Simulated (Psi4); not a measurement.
# Single-point calculation of C$_{2}$H$_{5}$ClSi

C$_{2}$H$_{5}$ClSi, SMILES C=C[SiH2]Cl, computed with PBE/cc-pVDZ, RKS (Psi4 1.11).

The geometry comes from this level: PBE0-D4/def2-TZVP.

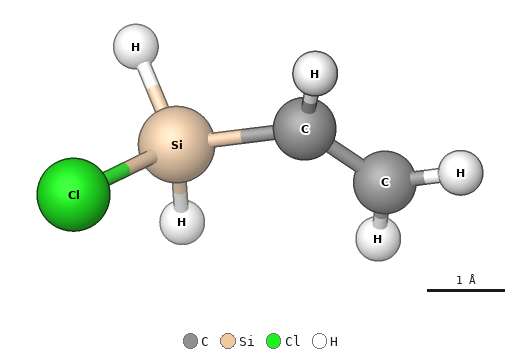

Figure 1. The structure as given in the input (ball-and-stick view, seen at a tilt).

## Summary

- outcome: converged
- total energy: −828.479542 hartree
- basis functions: 89
- HOMO: −7.08 eV
- LUMO: −1.71 eV
- dipole moment: 1.97 D
- hardware: 1 thread of Intel Xeon @ 2.50GHz (Skylake/Cascade Lake), 64 GiB of memory available, shared host
- wall time: 12 s
- peak memory: 0.71 GiB

## Input (c2h5clsi.inp)
```
memory 1.6 GB

molecule mol {
  0 1
  C      0.396300     1.358000    -0.670900
  C      0.503500     0.462500     0.307200
  Si    -0.556200    -1.050900     0.359200
  Cl     0.613200    -2.745400     0.263100
  H     -0.307800     1.229100    -1.488500
  H      1.004400     2.257700    -0.701800
  H      1.229100     0.635300     1.099800
  H     -1.324800    -1.144200     1.623700
  H     -1.469200    -1.048400    -0.808900
  units angstrom
  symmetry c1
}

set {
  basis cc-pVDZ
  scf_type df
  guess sadno
}

energy('pbe')
```

Launch command:
```bash
psi4 -n 1 c2h5clsi.inp c2h5clsi.out
```

## The program's output
```
Psi4 1.11 release

   => Loading Basis Set <=

    Name: CC-PVDZ
    Role: ORBITAL
    Keyword: BASIS

         ---------------------------------------------------------
                                   SCF
                              RKS Reference
                        1 Threads,   1525 MiB Core
         ---------------------------------------------------------

  ==> Geometry <==

    Molecular point group: c1
    Full point group: C1

    Geometry (in Angstrom), charge = 0, multiplicity = 1:

       Center              X                  Y                   Z               Mass
    ------------   -----------------  -----------------  -----------------  -----------------
         C            0.224482248409     2.462679539932    -0.829701706533    12.000000000000
         C            0.331682248409     1.567179539932     0.148398293467    12.000000000000
         SI          -0.728017751591     0.053779539932     0.200398293467    27.976926534650
         CL           0.441382248409    -1.640720460068     0.104298293467    34.968852682000
         H           -0.479617751591     2.333779539932    -1.647301706533     1.007825032230
         H            0.832582248409     3.362379539932    -0.860601706533     1.007825032230
         H            1.057282248409     1.739979539932     0.940998293467     1.007825032230
         H           -1.496617751591    -0.039520460068     1.464898293467     1.007825032230
         H           -1.641017751591     0.056279539932    -0.967701706533     1.007825032230

  Running in c1 symmetry.

  Rotational constants: A =      0.39739  B =      0.07236  C =      0.06647 [cm^-1]
  Rotational constants: A =  11913.45296  B =   2169.24874  C =   1992.65106 [MHz]
  Nuclear repulsion =  194.221231407772052

  Charge       = 0
  Multiplicity = 1
  Electrons    = 48
  Nalpha       = 24
  Nbeta        = 24

  ==> Algorithm <==

  SCF Algorithm Type is DF.
  DIIS enabled.
  MOM disabled.
  Fractional occupation disabled.
  Guess Type is SADNO.
  Energy threshold   = 1.00e-06
  Density threshold  = 1.00e-06
  Integral threshold = 1.00e-12

  ==> Primary Basis <==

  Basis Set: CC-PVDZ
    Blend: CC-PVDZ
    Number of shells: 43
    Number of basis functions: 89
    Number of Cartesian functions: 93
    Spherical Harmonics?: true
    Max angular momentum: 2

  ==> DFT Potential <==

   => LibXC <=

    Version 7.1.2

   => Composite Functional: PBE <=

    PBE GGA Exchange-Correlation Functional

    Deriv               =              1
    GGA                 =           TRUE
    Meta                =          FALSE

    Exchange Hybrid     =          FALSE
    MP2 Hybrid          =          FALSE

   => Exchange Functionals <=

    1.0000     XC_GGA_X_PBE

   => Correlation Functionals <=

    1.0000     XC_GGA_C_PBE

   => LibXC Density Thresholds  <==

    XC_GGA_C_PBE:  1.00E-12
    XC_GGA_X_PBE:  1.00E-15

   => Molecular Quadrature <=

    Radial Scheme          =       TREUTLER
    Pruning Scheme         =           NONE
    Nuclear Scheme         =       TREUTLER

    Blocking Scheme        =         OCTREE
    BS radius alpha        =              1
    Pruning alpha          =              1
    Radial Points          =             75
    Spherical Points       =            302
    Total Points           =         193345
    Total Blocks           =           1489
    Max Points             =            256
    Max Functions          =             89
    Weights Tolerance      =       1.00E-15

   => Loading Basis Set <=

    Name: (CC-PVDZ AUX)
    Role: JKFIT
    Keyword: DF_BASIS_SCF

  ==> Integral Setup <==

  DFHelper Memory: AOs need 0.031 GiB; user supplied 0.687 GiB.
  SCF_SUBTYPE=INCORE selected. In-core MEM_DF algorithm will be used.
  Using in-core AOs.

  ==> MemDFJK: Density-Fitted J/K Matrices <==

    J tasked:                   Yes
    K tasked:                    No
    wK tasked:                   No
    Memory [MiB]:               703
    Algorithm:                 Core
    Schwarz Cutoff:           1E-12
    Mask sparsity (%):       0.5807
    Fitting Condition:        1E-10

   => Auxiliary Basis Set <=

  Basis Set: (CC-PVDZ AUX)
    Blend: CC-PVDZ-JKFIT
    Number of shells: 165
    Number of basis functions: 479
    Number of Cartesian functions: 547
    Spherical Harmonics?: true
    Max angular momentum: 3

  Cached 100.0% of DFT collocation blocks in 0.431 [GiB].

  Minimum eigenvalue in the overlap matrix is 3.5662716678E-03.
  Reciprocal condition number of the overlap matrix is 7.2251921090E-04.
    Using symmetric orthogonalization.

  ==> Pre-Iterations <==

   -------------------------------------------------------
    Irrep   Nso     Nmo     Nalpha   Nbeta   Ndocc  Nsocc
   -------------------------------------------------------
     A         89      89      24      24      24       0
   -------------------------------------------------------
    Total      89      89      24      24      24       0
   -------------------------------------------------------

  ==> Iterations <==

                           Total Energy        Delta E     RMS |[F,P]|

   @DF-RKS iter   1:  -827.44576046057978   -8.27446e+02   1.67539e-02 ADIIS/DIIS
   @DF-RKS iter   2:  -825.26466388911331    2.18110e+00   2.14390e-02 ADIIS/DIIS
   @DF-RKS iter   3:  -827.33943491605203   -2.07477e+00   1.36225e-02 ADIIS/DIIS
   @DF-RKS iter   4:  -828.40578581642023   -1.06635e+00   3.68589e-03 ADIIS/DIIS
   @DF-RKS iter   5:  -828.41132104618634   -5.53523e-03   3.71201e-03 ADIIS/DIIS
   @DF-RKS iter   6:  -828.46934479810432   -5.80238e-02   1.51268e-03 ADIIS/DIIS
   @DF-RKS iter   7:  -828.47922542128492   -9.88062e-03   2.61211e-04 ADIIS/DIIS
   @DF-RKS iter   8:  -828.47951365739425   -2.88236e-04   7.12733e-05 DIIS
   @DF-RKS iter   9:  -828.47954071364870   -2.70563e-05   1.23005e-05 DIIS
   @DF-RKS iter  10:  -828.47954159239237   -8.78744e-07   4.14356e-06 DIIS
   @DF-RKS iter  11:  -828.47954168431295   -9.19206e-08   1.21680e-06 DIIS
   @DF-RKS iter  12:  -828.47954169196578   -7.65283e-09   1.12278e-07 DIIS
  Energy and wave function converged.

  ==> Post-Iterations <==

   Electrons on quadrature grid:
      Ntotal   =   48.0000141964 ; deviation = 1.420e-05

    Orbital Energies [Eh]
    ---------------------

    Doubly Occupied:

       1A   -100.661522     2A    -65.457761     3A     -9.918508
       4A     -9.905612     5A     -9.163724     6A     -6.985610
       7A     -6.978455     8A     -6.978250     9A     -5.088628
      10A     -3.502522    11A     -3.498621    12A     -3.498244
      13A     -0.748147    14A     -0.707312    15A     -0.539548
      16A     -0.477962    17A     -0.419000    18A     -0.373460
      19A     -0.346559    20A     -0.331937    21A     -0.308123
      22A     -0.271463    23A     -0.265395    24A     -0.260266

    Virtual:

      25A     -0.062879    26A      0.006822    27A      0.026469
      28A      0.043934    29A      0.057754    30A      0.069089
      31A      0.080657    32A      0.146873    33A      0.224261
      34A      0.240226    35A      0.257376    36A      0.277811
      37A      0.287275    38A      0.310224    39A      0.330187
      40A      0.378738    41A      0.388175    42A      0.407440
      43A      0.457467    44A      0.479512    45A      0.492213
      46A      0.510592    47A      0.549589    48A      0.574987
      49A      0.587998    50A      0.598870    51A      0.657693
      52A      0.661797    53A      0.671948    54A      0.703213
      55A      0.722376    56A      0.773083    57A      0.784737
      58A      0.786820    59A      0.809999    60A      0.841375
      61A      0.853132    62A      0.912123    63A      0.958944
      64A      0.979947    65A      1.078283    66A      1.166377
      67A      1.227965    68A      1.288177    69A      1.323855
      70A      1.418328    71A      1.418764    72A      1.438997
      73A      1.471985    74A      1.530684    75A      1.559556
      76A      1.595315    77A      1.613375    78A      1.630339
      79A      1.801576    80A      1.839605    81A      1.854741
      82A      1.917568    83A      1.942336    84A      1.968885
      85A      2.085048    86A      2.226493    87A      2.348562
      88A      2.563673    89A      2.745245

    Final Occupation by Irrep:
              A
    DOCC [    24 ]
    NA   [    24 ]
    NB   [    24 ]

  @DF-RKS Final Energy:  -828.47954169196578

   => Energetics <=

    Nuclear Repulsion Energy =            194.2212314077720521
    One-Electron Energy =               -1528.4558148859002813
    Two-Electron Energy =                 567.1871237100787084
    DFT Exchange-Correlation Energy =     -61.4320819239163214
    Empirical Dispersion Energy =           0.0000000000000000
    VV10 Nonlocal Energy =                  0.0000000000000000
    Total Energy =                       -828.4795416919657782

Computation Completed

Properties will be evaluated at   0.000000,   0.000000,   0.000000 [a0]

Properties computed using the SCF density matrix

 Multipole Moments:

 ------------------------------------------------------------------------------------
     Multipole            Electronic (a.u.)      Nuclear  (a.u.)        Total (a.u.)
 ------------------------------------------------------------------------------------

 L = 1.  Multiply by 2.5417464519 to convert [e a0] to [Debye]
 Dipole X            :          1.9312748           -2.0393019           -0.1080271
 Dipole Y            :         -7.7241771            8.4900064            0.7658294
 Dipole Z            :          1.0504636           -1.0939283           -0.0434646
 Magnitude           :                                                    0.7746313

 ------------------------------------------------------------------------------------

	total time  =         11 seconds =       0.18 minutes

    Psi4 run time: 0:00:10.47
```

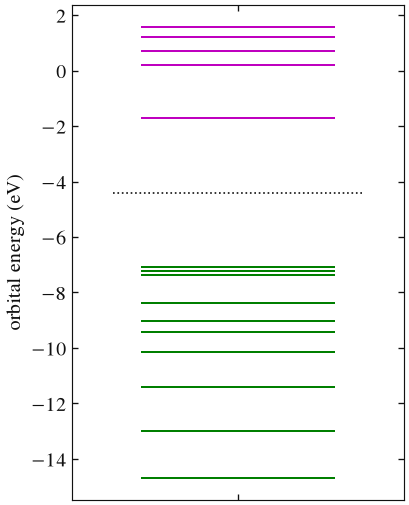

Figure 2. Orbital energies near the frontier; the dotted line parts filled from empty levels, and levels within 0.02 eV of each other stand side by side. Highest filled −7.08 eV, lowest empty −1.71 eV, 5.37 eV apart.
